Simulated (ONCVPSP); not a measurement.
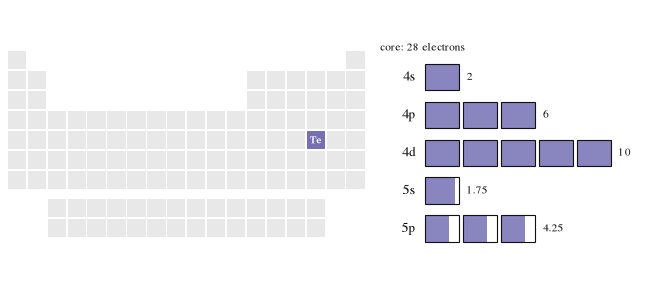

Figure 1. Left, the place of tellurium in the periodic table; right, the valence shells of the reference configuration: a box for each of the 2l + 1 orbitals, shaded by the share of the shell that is filled, with the electron count at the right.

Run report: Te, pseudopotential generation

Tellurium (Te, Z = 52), core [Ar] 3d10, reference valence 4s2 4p6 4d10 5s1.75 5p4.25, valence charge 24. Computed at this level: ONCV potential, PBE, scalar-relativistic, made with ONCVPSP 4.0.1.

### The input
```
# ATOM AND REFERENCE CONFIGURATION
# atsym  z   nc   nv     iexc    psfile
  Te 52.00    6    5        4      upf
#
#   n    l    f
    1    0    2.00
    2    0    2.00
    2    1    6.00
    3    0    2.00
    3    1    6.00
    3    2   10.00
    4    0    2.00
    4    1    6.00
    4    2   10.00
    5    0    1.75
    5    1    4.25
#
# PSEUDOPOTENTIAL AND OPTIMIZATION
# lmax
    2
#
#   l,   rc,      ep,       ncon, nbas, qcut
    0    1.15    0.00    4    8    9.20
    1    1.30    0.00    4    7   11.40
    2    1.45    0.00    5    8    9.00
#
# LOCAL POTENTIAL
# lloc, lpopt,  rc(5),   dvloc0
    4    5    1.05    4.00
#
# VANDERBILT-KLEINMAN-BYLANDER PROJECTORs
# l, nproj, debl
    0    2    0.80
    1    2    0.70
    2    2    0.30
#
# MODEL CORE CHARGE
# icmod, fcfact, rcfact
    0    0.00    0.00
#
# LOG DERIVATIVE ANALYSIS
# epsh1, epsh2, depsh
   -8.00    5.00    0.04
#
# OUTPUT GRID
# rlmax, drl
    6.00    0.01
#
# TEST CONFIGURATIONS
# ncnf
    4
# nvcnf
#   n    l    f
    5
    4    0    2.00
    4    1    6.00
    4    2   10.00
    5    0    2.00
    5    1    4.00
#
    5
    4    0    2.00
    4    1    6.00
    4    2   10.00
    5    0    2.00
    5    1    3.00
#
    5
    4    0    2.00
    4    1    6.00
    4    2   10.00
    5    0    2.00
    5    1    2.00
#
    5
    4    0    2.00
    4    1    6.00
    4    2   10.00
    5    0    2.00
    5    1    0.00
#
```

Hardware: 1 CPU thread, shared host.

Command:
```bash
oncvpsp.x < Te.dat > Te.out
```

### Log (extracts)
```
ONCVPSP  (Optimized Norm-Conservinng Vanderbilt PSeudopotential)
scalar-relativistic version 4.0.1

#   n    l    f        energy (Ha)
    1    0    2.00    -1.1623688E+03
    2    0    2.00    -1.7825987E+02
    2    1    6.00    -1.6001932E+02
    3    0    2.00    -3.5485157E+01
    3    1    6.00    -2.9556521E+01
    3    2   10.00    -2.0594852E+01
    4    0    2.00    -6.0543329E+00
    4    1    6.00    -4.2175525E+00
    4    2   10.00    -1.5432844E+00
    5    0    1.75    -5.6229221E-01
    5    1    4.25    -2.2396363E-01

Reference configufation results
  iterations    25
  all-electron total energy (Ha)   -6.79439724D+03

Begin loop to  construct optimized pseudo wave functions
and semi-local pseudopoentials for all angular momenta

Calculating optimized projector #   1

 for l=   0

    Fraction of norm inside rc  0.923714
    Optimizing pswf for qcut=   9.19 a_B^-1,  ecut=  42.20 Ha
    Residual kinetic energy error=  2.27D-04 Ha

    Energy error per electron        Cutoff
         Ha          eV             Ha
         0.01000     0.27211       30.40
         0.00100     0.02721       37.61
         0.00010     0.00272       73.55
         0.00001     0.00027      137.85

Calculating optimized projector #   2

 for l=   0

    Fraction of norm inside rc  0.067793
    Optimizing pswf for qcut=   9.19 a_B^-1,  ecut=  42.20 Ha
    Residual kinetic energy error=  1.99D-04 Ha

    Energy error per electron        Cutoff
         Ha          eV             Ha
         0.01000     0.27211       27.99
         0.00100     0.02721       36.93
         0.00010     0.00272       49.58
         0.00001     0.00027      143.32

Calculating optimized projector #   1

 for l=   1

    Fraction of norm inside rc  0.936996
    Optimizing pswf for qcut=  11.41 a_B^-1,  ecut=  65.04 Ha
    Residual kinetic energy error=  2.61D-07 Ha

    Energy error per electron        Cutoff
         Ha          eV             Ha
         0.01000     0.27211       21.15
         0.00100     0.02721       26.70
         0.00010     0.00272       45.38
         0.00001     0.00027       53.73

Calculating optimized projector #   2

 for l=   1

    Fraction of norm inside rc  0.049009
    Optimizing pswf for qcut=  11.41 a_B^-1,  ecut=  65.04 Ha
    Residual kinetic energy error=  4.68D-07 Ha

    Energy error per electron        Cutoff
         Ha          eV             Ha
         0.01000     0.27211       17.23
         0.00100     0.02721       23.03
         0.00010     0.00272       44.79
         0.00001     0.00027       55.04

WARNING wellstate: negative energy specified for n= 5 l=  2
WARNING scattering state with energy  0.25000000
WARNING will be used for the first projector

   Wellstate for l =  2  n =  5
     eigenvalue =   0.2500
     asymptotic potential =   0.7500
     half-point radius =  5.2094

Calculating optimized projector #   1

 for l=   2

    Fraction of norm inside rc  0.889148
    Optimizing pswf for qcut=   9.00 a_B^-1,  ecut=  40.51 Ha
    Residual kinetic energy error=  9.56D-04 Ha

    Energy error per electron        Cutoff
         Ha          eV             Ha
         0.01000     0.27211       33.53
         0.00100     0.02721       40.37
         0.00010     0.00272       92.63
         0.00001     0.00027      109.11

Calculating optimized projector #   2

 for l=   2

    Fraction of norm inside rc  0.034921
    Optimizing pswf for qcut=   9.00 a_B^-1,  ecut=  40.51 Ha
    Residual kinetic energy error=  1.54D-04 Ha

    Energy error per electron        Cutoff
         Ha          eV             Ha
         0.01000     0.27211       26.19
         0.00100     0.02721       34.81
         0.00010     0.00272       42.05
         0.00001     0.00027       69.08

Construct Vanderbilt / Kleinmman-Bylander projectors

B matrix Hermiticity error, ll=   0
   1   2    1.2983E-03

  Orthonormal projector coefficients  1.1507E+01 -2.3484E+00

B matrix Hermiticity error, ll=   1
   1   2    6.5262E-04

  Orthonormal projector coefficients  5.7701E+00 -1.4056E-01

B matrix Hermiticity error, ll=   2
   1   2    1.9456E-04

  Orthonormal projector coefficients -2.8274E+00 -1.3853E+00

Pseudoatom total energy -267.069270

Diagnostic tests using Vanderbilt-Kleinman-Bylander pseudopotentials
  1 or more projectors used as specified by nproj input data

   l    rcore       rmatch      e in        delta e   norm test  slope test

   0   1.1535036   1.1885265  -6.0543329  -0.0000847   1.0006407   1.0006221
   0   1.1535036   1.1885265  -0.5622922   0.0000084   0.9999979   1.0000434

   1   1.3001055   1.3395795  -4.2175525  -0.0000113   1.0003325   1.0003326
   1   1.3001055   1.3395795  -0.2239636   0.0000146   1.0000706   1.0000683

   2   1.4565997   1.5008252  -1.5432844  -0.0000176   1.0002060   1.0002214
   2   1.4565997   1.5008252   0.2500000   0.0000001   1.0003738   1.0003738

 Testing for bound ghosts
   n   l    E NL Schr. Eq   E Basis Diag.   E Cutoff

   1   0       -6.054418       -6.054416    198.55
   2   0       -0.562284       -0.467680    198.55

   2   1       -4.217564       -4.217561    132.77
   3   1       -0.223949       -0.108742    132.77

   3   2       -1.543302       -1.543269    163.02

 Testing for highly-localized positive-energy ghosts
       l    <radius>/rc     E Basis Diag.   E Cutoff

Test configuration 0

   n   l     f        eae           eps        diff
   1   0  2.0000-1162.36882400
   2   0  2.0000 -178.25986959
   2   1  6.0000 -160.01931673
   3   0  2.0000  -35.48515671
   3   1  6.0000  -29.55652146
   3   2 10.0000  -20.59485228
   4   0  2.0000   -6.05433294   -6.05441763   -8.47D-05
   4   1  6.0000   -4.21755248   -4.21756382   -1.13D-05
   4   2 10.0000   -1.54328440   -1.54330202   -1.76D-05
   5   0  1.7500   -0.56229221   -0.56228385    8.36D-06
   5   1  4.2500   -0.22396363   -0.22394908    1.46D-05

    Total energies and differences
      AE_ref= -6.79439724D+03  AE_tst= -6.79439724D+03  dif=  0.00D+00
      PS_ref= -2.67069270D+02  PS_tst= -2.67069270D+02  dif= -5.12D-13
      PSP excitation error=  5.12D-13

Test configuration 1

   n   l     f        eae           eps        diff
   1   0  2.0000-1162.35542702
   2   0  2.0000 -178.24669001
   2   1  6.0000 -160.00617970
   3   0  2.0000  -35.47180848
   3   1  6.0000  -29.54318162
   3   2 10.0000  -20.58152409
   4   0  2.0000   -6.04114043   -6.04117400   -3.36D-05
   4   1  6.0000   -4.20445660   -4.20443149    2.51D-05
   4   2 10.0000   -1.53071796   -1.53073715   -1.92D-05
   5   0  2.0000   -0.55523108   -0.55522141    9.67D-06
   5   1  4.0000   -0.21877984   -0.21876475    1.51D-05

    Total energies and differences
      AE_ref= -6.79439724D+03  AE_tst= -6.79448158D+03  dif= -8.43D-02
      PS_ref= -2.67069270D+02  PS_tst= -2.67153620D+02  dif= -8.44D-02
      PSP excitation error=  8.75D-06

Test configuration 2

   n   l     f        eae           eps        diff
   1   0  2.0000-1162.69189848
   2   0  2.0000 -178.58157394
   2   1  6.0000 -160.34125294
   3   0  2.0000  -35.80595409
   3   1  6.0000  -29.87734254
   3   2 10.0000  -20.91568308
   4   0  2.0000   -6.37386034   -6.37406035   -2.00D-04
   4   1  6.0000   -4.53702394   -4.53709395   -7.00D-05
   4   2 10.0000   -1.86233163   -1.86232630    5.33D-06
   5   0  2.0000   -0.86152193   -0.86151321    8.72D-06
   5   1  3.0000   -0.50283714   -0.50281665    2.05D-05

    Total energies and differences
      AE_ref= -6.79439724D+03  AE_tst= -6.79412405D+03  dif=  2.73D-01
      PS_ref= -2.67069270D+02  PS_tst= -2.66796014D+02  dif=  2.73D-01
      PSP excitation error= -6.59D-05

Test configuration 3

   n   l     f        eae           eps        diff
   1   0  2.0000-1163.08063762
   2   0  2.0000 -178.96723614
   2   1  6.0000 -160.72726474
   3   0  2.0000  -36.19016583
   3   1  6.0000  -30.26158127
   3   2 10.0000  -21.29992836
   4   0  2.0000   -6.75512185   -6.75566203   -5.40D-04
   4   1  6.0000   -4.91791573   -4.91818553   -2.70D-04
   4   2 10.0000   -2.24124864   -2.24120292    4.57D-05
   5   0  2.0000   -1.20225398   -1.20226320   -9.22D-06
   5   1  2.0000   -0.81967105   -0.81965448    1.66D-05

    Total energies and differences
      AE_ref= -6.79439724D+03  AE_tst= -6.79346532D+03  dif=  9.32D-01
      PS_ref= -2.67069270D+02  PS_tst= -2.66137128D+02  dif=  9.32D-01
      PSP excitation error= -2.19D-04

Test configuration 4

   n   l     f        eae           eps        diff
   1   0  2.0000-1163.98523178
   2   0  2.0000 -179.86045214
   2   1  6.0000 -161.62173375
   3   0  2.0000  -37.07794824
   3   1  6.0000  -31.14945733
   3   2 10.0000  -22.18785613
   4   0  2.0000   -7.63149325   -7.63334225   -1.85D-03
   4   1  6.0000   -5.79264661   -5.79370172   -1.06D-03
   4   2 10.0000   -3.10824576   -3.10808861    1.57D-04
   5   0  2.0000   -1.95649499   -1.95664097   -1.46D-04

    Total energies and differences
      AE_ref= -6.79439724D+03  AE_tst= -6.79113606D+03  dif=  3.26D+00
      PS_ref= -2.67069270D+02  PS_tst= -2.63807236D+02  dif=  3.26D+00
      PSP excitation error= -8.56D-04
```

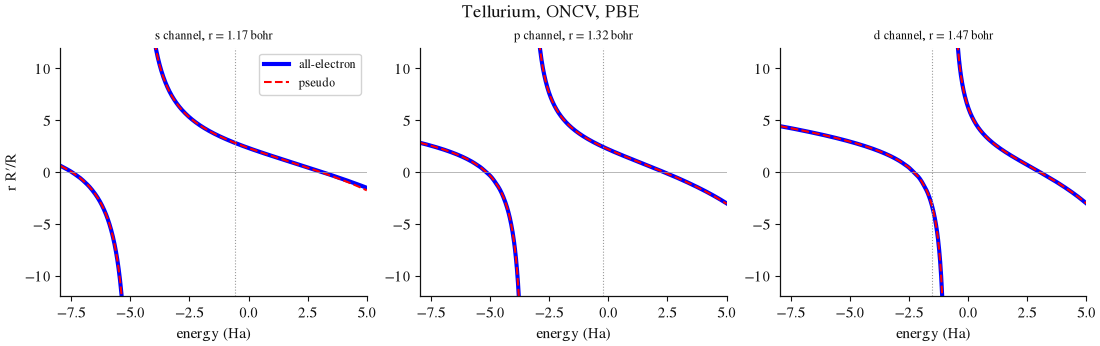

Figure 2. Logarithmic derivatives r R′/R at the test radius against energy, all-electron atom (solid) and pseudo-atom (dashed). Here R(r) is the radial function. The dotted line marks the reference energy of the channel. Not drawn: f: not judged.

- Poles, where the radial function vanishes at the test radius: s: all-electron at -4.8 Ha, pseudo at -4.8 Ha; p: all-electron at -3.4 Ha, pseudo at -3.4 Ha; d: all-electron at -0.8 Ha, pseudo at -0.8 Ha.
- Ghost states: the plot shows none: pseudo and all-electron curves have the same branches in all channels drawn. The separate test gives: no bound ghost flagged; no localised positive-energy state flagged.

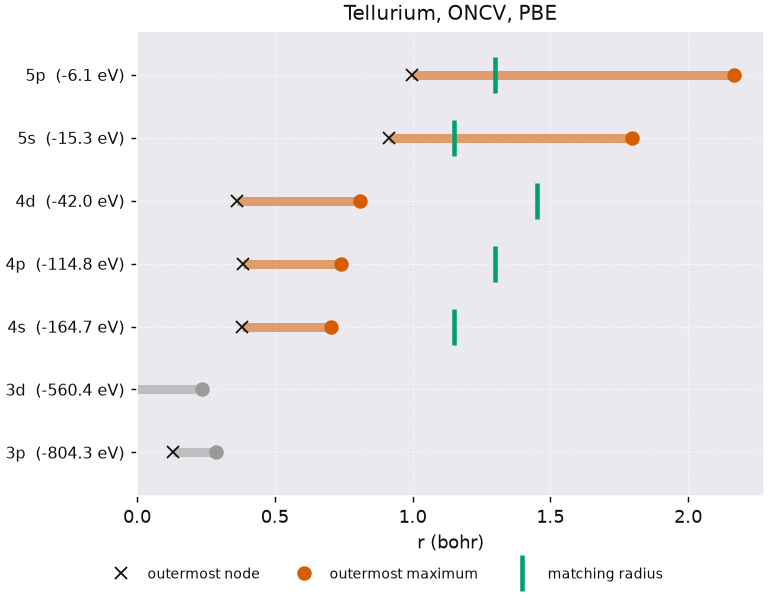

Figure 3. Outer shells of the all-electron reference atom: each bar runs from the outermost node (or the nucleus) to the outermost maximum of u(r); the tick is the radius chosen for the pseudo-wave. Shells without a tick have no pseudo-wave of their own. Levels, nodes and maxima are from ld1.x, scalar-relativistic.

- Radii against the shells: 4s: 1.15 bohr, outside the maximum; 4p: 1.30 bohr, outside the maximum; 4d: 1.45 bohr, outside the maximum; 5s: 1.15 bohr, between node and maximum; 5p: 1.30 bohr, between node and maximum.

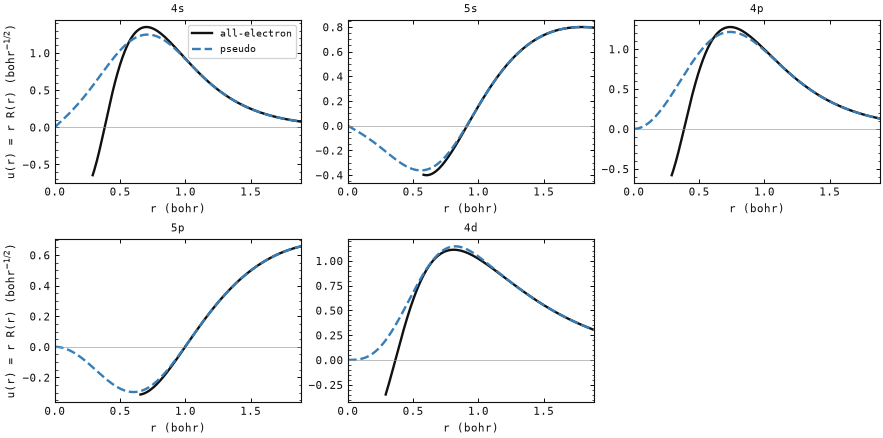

Figure 4. Partial waves u(r) = r R(r), all-electron (solid) and pseudo (dashed). The innermost oscillations of some all-electron curves aren't drawn. Reference configuration 4s2 4p6 4d10 5s1.75 5p4.25.

- Matching radii: 4s at 1.15 bohr; 5s at 1.15 bohr; 4p at 1.30 bohr; 5p at 1.30 bohr; 4d at 1.45 bohr. The curves merge smoothly, so the plot gives these only roughly.
- Nodes of the pseudo-waves: 4s has no node; 5s has a node at about 0.9 bohr; 4p has no node; 5p has a node at about 1.0 bohr; 4d has no node. A node in 5s and 5p is expected, since a lower shell of the same l is also in the valence and the two must stay orthogonal.

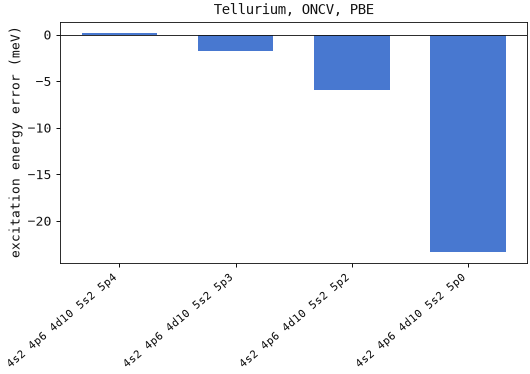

Figure 5. Errors, all-electron minus pseudo, of the energies of valence configurations relative to the unpolarised reference 4s2 4p6 4d10 5s1.75 5p4.25.

- Worst configuration: 4s2 4p6 4d10 5s2 5p0 (charge +4): the error is -23 meV on an all-electron energy of +88.74 eV relative to the reference, or 0.026 %.
- Errors in meV: 4s2 4p6 4d10 5s2 5p4: +0.2; 4s2 4p6 4d10 5s2 5p3: -1.8; 4s2 4p6 4d10 5s2 5p2: -6.0; 4s2 4p6 4d10 5s2 5p0: -23.
- Configurations within 10 meV and within 50 meV: 3 and 4 of 4.

### Results in brief

- outcome: generated
- cutoffs needed: 40 Ha and 93 Ha (the cutoffs at which the residual kinetic energy of the hardest occupied pseudo-wave falls to 1 and 0.1 mHa per electron)
- ghost test: no bound ghost flagged; no localised positive-energy state flagged
- largest excitation error: -23 meV (all-electron minus pseudo) for 4s2 4p6 4d10 5s2 5p0, out of 4 test configurations
- range over which the phases arctan(r R′/R) at the test radius agree within 0.05 rad (a looser test near the poles than one of phase shifts): s: up to about 3.1 Ha; p: over the whole range computed; d: over the whole range computed; f: not judged, local potential alone
- wall time: 4.7 s

### Remarks

Warnings of the program, in the generation or the tests: wellstate: negative energy specified for n= 5 l= 2.
